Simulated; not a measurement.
## Geometry relaxation, with input and output: Al3Cu2 (part 1 of 3)

Al3Cu2 (P1, 20 atoms in the cell), computed with DFT PBE, scalar-relativistic, plane waves, PAW, no spin polarisation.

The structure was made by swapping elements on the sites of another compound; it need not be a known phase. It belongs to a series of runs on one base structure; here: Al and Cu exchanged on 5 pairs of sites drawn at random in a supercell of the crystal, relaxed further on a centred mesh. Figures and captions count atoms from 1; the log counts them from 0 in places.

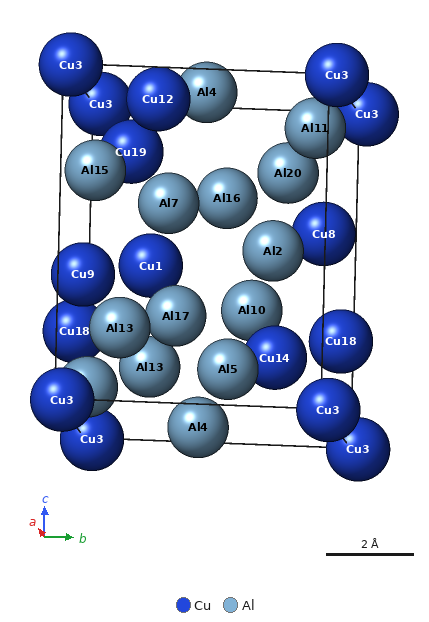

Fig. 1: The starting structure (spheres-only view of the cell of the calculation, seen at an oblique angle; atoms are numbered from 1 in the order of the input). An atom can appear more than once, as a periodic image.

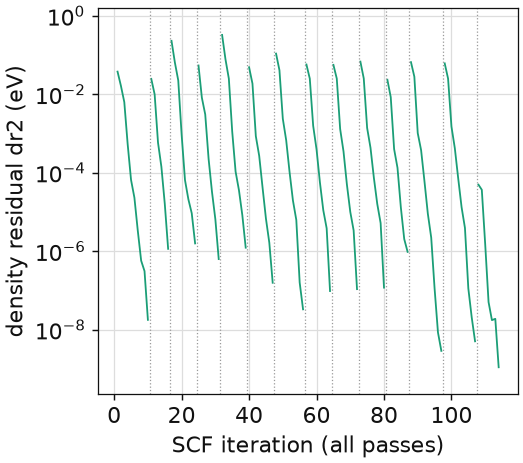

Fig. 2: Convergence of the self-consistent field: density residual dr2 against the SCF iteration. The dotted lines part the SCF passes of the relaxation: geometry steps, rejected trials and re-solves on a re-selected basis. The 14 passes take 6 to 10 iterations each, 114 in all.

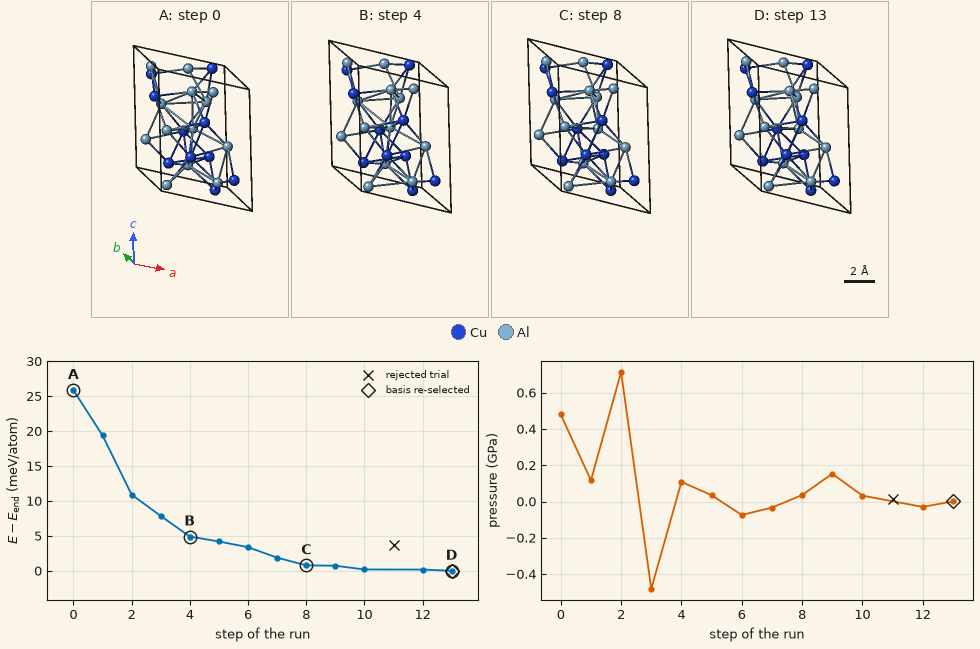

Fig. 3: Frames of the relaxation (ball-and-stick view of the cell of the calculation (origin shifted), seen slightly off an axis) above the curves, on which the letters mark them (the first geometry is step 0 here and step 1 in the log).

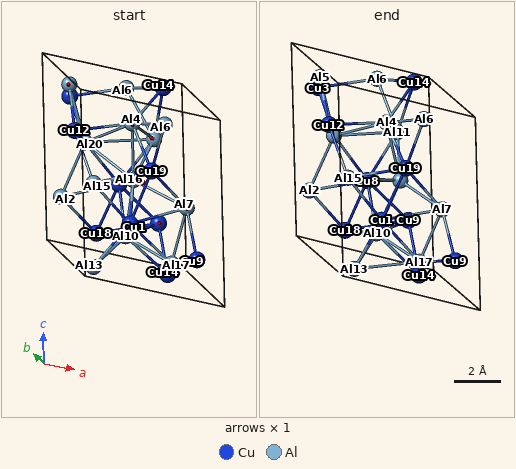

Fig. 4: Before (left) and after (right) the relaxation, at one scale (ball-and-stick view of the cell of the calculation (origin shifted), seen slightly off an axis). The red arrows give the displacements (without the part carried along by the change of the cell), at true length. After 12 geometry steps the energy has fallen by 25.7 meV per atom. Largest force component: 0.15 eV/Å at the start, 0.013 eV/Å at the end. Pressure: 0.48 GPa at the start and 0.00 GPa at the end. The line search rejected the trial step at point 11 (counted from 0) and went back. The largest move relative to the cell is that of Al16, 0.68 Å. Largest moves by element: Al 0.68 Å, Cu 0.21 Å. Cell: a 6.295 → 6.281 Å (−0.2 %), b 6.445 → 6.613 Å (+2.6 %), c 8.317 → 8.559 Å (+2.9 %), α 84.7° → 82.0°, β 102.7° → 103.8°, γ 113.2° → 120.4°. Volume −1.6 %. Among the contacts that change: Al15–Al16 4.092 → 3.092 Å, Al16–Al20 4.046 → 3.147 Å, Al2–Al16 3.885 → 2.994 Å, Al5–Al6 3.757 → 3.037 Å. The space group stays P1 (No. 1). A last SCF at the same geometry on a re-selected plane-wave basis shifts the energy by −0.2 meV per atom. (Atoms are counted from 1 in the order of the input.)

The input and output of the run follow.

## Input file
```yaml
crystal:
  lattice:
    - [-3.4209350569, 0.7552725198, 5.2306098267]
    - [-3.5732988464, -0.2882013638, -5.3558392071]
    - [0.4044954864, -8.2739635577, -0.7427397754]
  atoms:
    - { symbol: Cu, position: [0.2413367082, 0.2600832469, 0.4936148883] }
    - { symbol: Al, position: [0.8924449071, 0.7931846557, 0.4775001371] }
    - { symbol: Cu, position: [0.0377941054, 0.0326210252, 0.9930386162] }
    - { symbol: Al, position: [0.3288690506, 0.4633404123, 0.0066115634] }
    - { symbol: Al, position: [0.9302603476, 0.6393865507, 0.1151674765] }
    - { symbol: Al, position: [0.4534475234, 0.0579199741, 0.1004545446] }
    - { symbol: Al, position: [0.6828424823, 0.3719845036, 0.6312312387] }
    - { symbol: Cu, position: [0.3461685526, 0.9181387841, 0.5962231874] }
    - { symbol: Cu, position: [0.6611213664, 0.054760554, 0.4113234516] }
    - { symbol: Al, position: [0.3123650371, 0.6518090939, 0.3634105044] }
    - { symbol: Al, position: [0.6044124365, 0.9065925843, 0.881359324] }
    - { symbol: Cu, position: [0.882171035, 0.3462934339, 0.9176719414] }
    - { symbol: Al, position: [0.9629494092, 0.2331821844, 0.2230006185] }
    - { symbol: Cu, position: [0.6441228487, 0.7813420368, 0.1878186307] }
    - { symbol: Al, position: [0.9478819612, 0.1244044258, 0.6907426932] }
    - { symbol: Al, position: [0.3522745523, 0.5523698312, 0.6904288048] }
    - { symbol: Al, position: [0.5699874354, 0.3961765274, 0.309304796] }
    - { symbol: Cu, position: [0.1893088853, 0.9752008798, 0.2955078323] }
    - { symbol: Cu, position: [0.3875346358, 0.1930577097, 0.8146572678] }
    - { symbol: Al, position: [0.0618631505, 0.7459584133, 0.8062278362] }
  symmetry: { detect: false }
basis:
  ecutwfc: 420
kpoints:
  mp_grid: { grid: [4, 4, 3] }
hamiltonian:
  xc: pbe
scf:
  occupations: { method: gaussian, width: 0.1 }
  lower_state_search: "off"
output:
  forces: true
  stress: true
  eigenvalues: true
relax:
  adjacent_minimum: "off"
  f_tol: 0.04
  max_steps: 25
  cell: { stress_tol: 0.3 }
```

Launched with:
```bash
dft run input.yaml --threads 4 --pin off --max-ram 9216MiB --backend cpu --events-out ev --progress --plain --runs-dir out
```

## Log
```
Engine: dft, x86_64-unknown-linux-gnu
Pseudopotentials: kind: paw
Pseudopotential: Cu, paw, valence charge 19, recommended cutoff 420 eV (normal), Cu.paw
Pseudopotential: Al, paw, valence charge 3, recommended cutoff 420 eV (normal), Al.paw
Functional definition: PBE
  parameter kappa = 0.804
  parameter beta = 0.06672455060314922
  exchange = pbe_x(kappa = kappa, mu = beta*pi^2/3)
  correlation = pbe_c(beta = beta)
Crystal: 20 atoms, lattice volume = 302.477 Å³
Basis set: ecut = 420 eV, 5935 PW (Γ), exchange–correlation on 90×90×120 points (8 copies of the dense FFT grid, shifted against one another)
Bands: 114, of which v1, the nominal top of the filled ones, is band 94 counted from 1 (93 counted from 0)
Symmetry: 1 space group operations
k-points: 26 of 48 (time reversal used)
Non-local potential: Cu, projectors of the file, l = 0: 3, l = 1: 2, l = 2: 3, l = 3: 1
Non-local potential: Al, projectors of the file, l = 0: 2, l = 1: 2, l = 2: 1
PAW form: soft (Blöchl's): semilocal exchange-correlation on the pseudo side does not see the compensation charge
PAW one-centre angular grid: Cu, 590 points (default); XC on 64 Gauss nodes
PAW one-centre angular grid: Al, 110 points (default); XC on 64 Gauss nodes
Initial density: superposition of atomic densities (neutral atoms: chi_scale 0, normalization atom), corrected by the library's trained network
Initial wavefunctions: pseudopotential atomic-orbital guess
Functional: x = pbe(κ = 0.804, μ = 0.2195149727645171), c = pbe(β = 0.06672455060314922)
SCF iter   1: F=—  HF=-59453.139353 eV  |F-HF|=—  |Δ(HF+E_count)|=         —  Δρ=2.34e-3  dr2=3.79e-2  ethr=1.77e-3  ⟨swp⟩=6.4  Hψ=12147  notcnv=0  defer=44
preconditioner: auto → Kerker (q_TF=auto, 2.520 Å⁻¹)  [metal: Δε(μ)=0.017 eV  Ē_g=6.806 eV  σ=0.100 eV  W_gap=0.09  n_scr=84 (ndim 8)  ℏωp=23.8 eV  f_vac=0.000  D(μ)=6.15/eV (n_scr^D=34)]
SCF iter   2: F=—  HF=-59453.139377 eV  |F-HF|=—  |Δ(HF+E_count)|=   2.40e-5  Δρ=1.47e-3  dr2=1.65e-2  ethr=2.02e-5  ⟨swp⟩=2.0  Hψ=4470  notcnv=0  defer=55
SCF iter   3: F=—  HF=-59453.138305 eV  |F-HF|=—  |Δ(HF+E_count)|=   1.07e-3  Δρ=1.61e-3  dr2=6.36e-3  ethr=8.76e-6  ⟨swp⟩=2.0  Hψ=4026  notcnv=0  defer=55
SCF iter   4: F=—  HF=-59453.136750 eV  |F-HF|=—  |Δ(HF+E_count)|=   1.55e-3  Δρ=2.88e-4  dr2=5.39e-4  ethr=3.38e-6  ⟨swp⟩=2.0  Hψ=4019  notcnv=0  defer=55
SCF iter   5: F=—  HF=-59453.136668 eV  |F-HF|=—  |Δ(HF+E_count)|=   8.27e-5  Δρ=1.10e-4  dr2=6.61e-5  ethr=2.86e-7  ⟨swp⟩=2.0  Hψ=4156  notcnv=0  defer=55
SCF iter   6: F=—  HF=-59453.136577 eV  |F-HF|=—  |Δ(HF+E_count)|=   9.11e-5  Δρ=9.75e-5  dr2=2.32e-5  ethr=3.51e-8  ⟨swp⟩=2.0  Hψ=4114  notcnv=0  defer=55
SCF iter   7: F=—  HF=-59453.136573 eV  |F-HF|=—  |Δ(HF+E_count)|=   4.06e-6  Δρ=2.76e-5  dr2=3.35e-6  ethr=1.23e-8  ⟨swp⟩=2.0  Hψ=4206  notcnv=0  defer=55
SCF iter   8: F=—  HF=-59453.136572 eV  |F-HF|=—  |Δ(HF+E_count)|=   1.39e-7  Δρ=1.37e-5  dr2=5.75e-7  ethr=1.78e-9  ⟨swp⟩=2.0  Hψ=4189  notcnv=0  defer=55
SCF iter   9: F=—  HF=-59453.136572 eV  |F-HF|=—  |Δ(HF+E_count)|=   1.25e-8  Δρ=1.25e-5  dr2=3.11e-7  ethr=3.06e-10  ⟨swp⟩=2.0  Hψ=4082  notcnv=0  defer=55
SCF iter  10: F=-59453.136572 eV  HF=-59453.136572 eV  |F-HF|=1.03e-8  |Δ(HF+E_count)|=   5.29e-8  Δρ=2.04e-6  dr2=1.78e-8  ethr=5.32e-11  ⟨swp⟩=8.2  Hψ=12385  notcnv=0
SCF 1 converged in 10 iterations: F = -59453.136572 eV  dr2 = 1.78e-8
  greatest PAW one-centre occupation: 1.000 electrons in one spin orbital (limit 2), on the Cu atom at site 8 (counted from 0), in its partial waves of l = 0
relax step   1: F+E_penalty+E_count = -59453.13657230 eV  Δ(F+E_penalty+E_count) = +0.000e0 eV  max|allowed force component| = 1.518e-1 eV/Å  Δτ_max = 0.0000 Å  P = +0.480 GPa  Ω = 302.477 Å³  (10 SCF iters, dr2 threshold 1.00e-7 eV, accepted)
Crystal: 20 atoms, lattice volume = 302.601 Å³
Basis set: ecut = 420 eV, 5925 PW (Γ), exchange–correlation on 90×90×120 points (8 copies of the dense FFT grid, shifted against one another)
Initial density: handed on by an earlier stage of this run
Initial wavefunctions: those handed on with the density
iter 1 solved again at ethr=1.32e-5 eV; its pass at ethr=3.10e-3 eV (dr2=2.48e-2 eV) is discarded
SCF iter   1: F=—  HF=-59453.274543 eV  |F-HF|=—  |Δ(HF+E_count)|=         —  Δρ=2.84e-3  dr2=2.48e-2  ethr=1.32e-5  ⟨swp⟩=2.8  Hψ=15648  notcnv=0
preconditioner: auto → Kerker (q_TF=auto, 2.520 Å⁻¹)  [metal: Δε(μ)=0.010 eV  Ē_g=6.811 eV  σ=0.100 eV  W_gap=0.06  n_scr=82 (ndim 8)  ℏωp=23.8 eV  f_vac=0.000  D(μ)=7.51/eV (n_scr^D=46)]
SCF iter   2: F=—  HF=-59453.269116 eV  |F-HF|=—  |Δ(HF+E_count)|=   5.43e-3  Δρ=1.66e-3  dr2=9.99e-3  ethr=1.32e-5  ⟨swp⟩=1.0  Hψ=2982  notcnv=0
SCF iter   3: F=—  HF=-59453.266322 eV  |F-HF|=—  |Δ(HF+E_count)|=   2.79e-3  Δρ=5.05e-4  dr2=5.86e-4  ethr=5.31e-6  ⟨swp⟩=2.6  Hψ=4701  notcnv=0
SCF iter   4: F=—  HF=-59453.266113 eV  |F-HF|=—  |Δ(HF+E_count)|=   2.09e-4  Δρ=2.12e-4  dr2=1.42e-4  ethr=3.12e-7  ⟨swp⟩=2.0  Hψ=5320  notcnv=0
SCF iter   5: F=—  HF=-59453.266085 eV  |F-HF|=—  |Δ(HF+E_count)|=   2.81e-5  Δρ=5.57e-5  dr2=1.64e-5  ethr=7.57e-8  ⟨swp⟩=2.0  Hψ=4478  notcnv=0
SCF iter   6: F=-59453.266081 eV  HF=-59453.266082 eV  |F-HF|=8.96e-7  |Δ(HF+E_count)|=   3.28e-6  Δρ=1.50e-5  dr2=1.15e-6  ethr=1.06e-9  ⟨swp⟩=6.2  Hψ=13145  notcnv=0
SCF 2 converged in 6 iterations: F = -59453.266081 eV  dr2 = 1.15e-6
[... from here on the iterations of each SCF are left out, up to the last one ...]
relax step   2: F+E_penalty+E_count = -59453.26608087 eV  Δ(F+E_penalty+E_count) = -1.295e-1 eV  max|allowed force component| = 1.005e-1 eV/Å  Δτ_max = 0.0307 Å  P = +0.117 GPa  Ω = 302.601 Å³  energy of the carried Pulay correction = -5.369e-5 eV  (6 SCF iters, dr2 threshold 2.00e-6 eV, accepted)
Crystal: 20 atoms, lattice volume = 299.356 Å³
Basis set: ecut = 420 eV, 5859 PW (Γ), exchange–correlation on 90×90×120 points (8 copies of the dense FFT grid, shifted against one another)
preconditioner: auto → Kerker (q_TF=auto, 2.525 Å⁻¹)  [metal: Δε(μ)=0.062 eV  Ē_g=6.838 eV  σ=0.100 eV  W_gap=0.31  n_scr=82 (ndim 8)  ℏωp=23.9 eV  f_vac=0.000  D(μ)=3.87/eV (n_scr^D=22)]
SCF 3 converged in 8 iterations: F = -59453.435709 eV  dr2 = 1.58e-6
relax step   3: F+E_penalty+E_count = -59453.43570891 eV  Δ(F+E_penalty+E_count) = -1.696e-1 eV  max|allowed force component| = 2.521e-1 eV/Å  Δτ_max = 0.0943 Å  P = +0.714 GPa  Ω = 299.356 Å³  energy of the carried Pulay correction = +1.357e-3 eV  (8 SCF iters, dr2 threshold 2.00e-6 eV, accepted)
Crystal: 20 atoms, lattice volume = 302.439 Å³
Basis set: ecut = 420 eV, 5889 PW (Γ), exchange–correlation on 90×90×120 points (8 copies of the dense FFT grid, shifted against one another)
preconditioner: auto → Kerker (q_TF=auto, 2.520 Å⁻¹)  [metal: Δε(μ)=0.031 eV  Ē_g=6.838 eV  σ=0.100 eV  W_gap=0.17  n_scr=82 (ndim 8)  ℏωp=23.8 eV  f_vac=0.000  D(μ)=3.99/eV (n_scr^D=22)]
SCF 4 converged in 7 iterations: F = -59453.496768 eV  dr2 = 6.31e-7
relax step   4: F+E_penalty+E_count = -59453.49676799 eV  Δ(F+E_penalty+E_count) = -6.106e-2 eV  max|allowed force component| = 1.294e-1 eV/Å  Δτ_max = 0.0324 Å  P = -0.482 GPa  Ω = 302.439 Å³  energy of the carried Pulay correction = +1.619e-5 eV  (7 SCF iters, dr2 threshold 2.00e-6 eV, accepted)
Crystal: 20 atoms, lattice volume = 298.840 Å³
Basis set: ecut = 420 eV, 5819 PW (Γ), exchange–correlation on 90×90×120 points (8 copies of the dense FFT grid, shifted against one another)
preconditioner: auto → Kerker (q_TF=auto, 2.525 Å⁻¹)  [metal: Δε(μ)=0.025 eV  Ē_g=6.797 eV  σ=0.100 eV  W_gap=0.14  n_scr=86 (ndim 8)  ℏωp=23.9 eV  f_vac=0.000  D(μ)=4.79/eV (n_scr^D=22)]
SCF 5 converged in 8 iterations: F = -59453.555771 eV  dr2 = 1.23e-6
relax step   5: F+E_penalty+E_count = -59453.55577093 eV  Δ(F+E_penalty+E_count) = -5.900e-2 eV  max|allowed force component| = 1.155e-1 eV/Å  Δτ_max = 0.1228 Å  P = +0.108 GPa  Ω = 298.840 Å³  energy of the carried Pulay correction = +1.583e-3 eV  (8 SCF iters, dr2 threshold 2.00e-6 eV, accepted)
Crystal: 20 atoms, lattice volume = 299.018 Å³
Basis set: ecut = 420 eV, 5827 PW (Γ), exchange–correlation on 90×90×120 points (8 copies of the dense FFT grid, shifted against one another)
preconditioner: auto → Kerker (q_TF=auto, 2.525 Å⁻¹)  [metal: Δε(μ)=0.031 eV  Ē_g=6.841 eV  σ=0.100 eV  W_gap=0.17  n_scr=84 (ndim 8)  ℏωp=23.9 eV  f_vac=0.000  D(μ)=4.79/eV (n_scr^D=24)]
SCF 6 converged in 8 iterations: F = -59453.569951 eV  dr2 = 1.57e-7
relax step   6: F+E_penalty+E_count = -59453.56995135 eV  Δ(F+E_penalty+E_count) = -1.418e-2 eV  max|allowed force component| = 4.700e-2 eV/Å  Δτ_max = 0.0592 Å  P = +0.035 GPa  Ω = 299.018 Å³  energy of the carried Pulay correction = +1.506e-3 eV  (8 SCF iters, dr2 threshold 9.90e-7 eV, accepted)
Crystal: 20 atoms, lattice volume = 298.897 Å³
Basis set: ecut = 420 eV, 5839 PW (Γ), exchange–correlation on 90×90×120 points (8 copies of the dense FFT grid, shifted against one another)
preconditioner: auto → Kerker (q_TF=auto, 2.525 Å⁻¹)  [metal: Δε(μ)=0.006 eV  Ē_g=6.829 eV  σ=0.100 eV  W_gap=0.03  n_scr=84 (ndim 8)  ℏωp=23.9 eV  f_vac=0.000  D(μ)=4.69/eV (n_scr^D=22)]
SCF 7 converged in 9 iterations: F = -59453.586230 eV  dr2 = 3.30e-8
relax step   7: F+E_penalty+E_count = -59453.58622990 eV  Δ(F+E_penalty+E_count) = -1.628e-2 eV  max|allowed force component| = 7.973e-2 eV/Å  Δτ_max = 0.1960 Å  P = -0.074 GPa  Ω = 298.897 Å³  energy of the carried Pulay correction = +1.558e-3 eV  (9 SCF iters, dr2 threshold 1.38e-7 eV, accepted)
Crystal: 20 atoms, lattice volume = 298.117 Å³
preconditioner: auto → Kerker (q_TF=auto, 2.527 Å⁻¹)  [metal: Δε(μ)=0.063 eV  Ē_g=6.820 eV  σ=0.100 eV  W_gap=0.31  n_scr=82 (ndim 8)  ℏωp=23.9 eV  f_vac=0.000  D(μ)=3.99/eV (n_scr^D=22)]
SCF 8 converged in 8 iterations: F = -59453.616232 eV  dr2 = 9.66e-8
relax step   8: F+E_penalty+E_count = -59453.61623188 eV  Δ(F+E_penalty+E_count) = -3.000e-2 eV  max|allowed force component| = 1.715e-1 eV/Å  Δτ_max = 0.1972 Å  P = -0.033 GPa  Ω = 298.117 Å³  energy of the carried Pulay correction = +1.900e-3 eV  (8 SCF iters, dr2 threshold 3.97e-7 eV, accepted)
Crystal: 20 atoms, lattice volume = 297.494 Å³
preconditioner: auto → Kerker (q_TF=auto, 2.527 Å⁻¹)  [metal: Δε(μ)=0.006 eV  Ē_g=6.826 eV  σ=0.100 eV  W_gap=0.04  n_scr=82 (ndim 8)  ℏωp=24.0 eV  f_vac=0.000  D(μ)=3.74/eV (n_scr^D=16)]
SCF 9 converged in 8 iterations: F = -59453.638222 eV  dr2 = 1.08e-7
relax step   9: F+E_penalty+E_count = -59453.63822240 eV  Δ(F+E_penalty+E_count) = -2.199e-2 eV  max|allowed force component| = 1.565e-1 eV/Å  Δτ_max = 0.1949 Å  P = +0.035 GPa  Ω = 297.494 Å³  energy of the carried Pulay correction = +2.174e-3 eV  (8 SCF iters, dr2 threshold 1.84e-6 eV, accepted)
```

Run time: the PBE cell relaxation behind this (20 atoms in its input) took 3.7 min (wall time) on 4 threads of Intel Xeon 6975P-C (Granite Rapids), with a peak memory of 1.4 GiB. The host was shared with other jobs. The program was a development build.
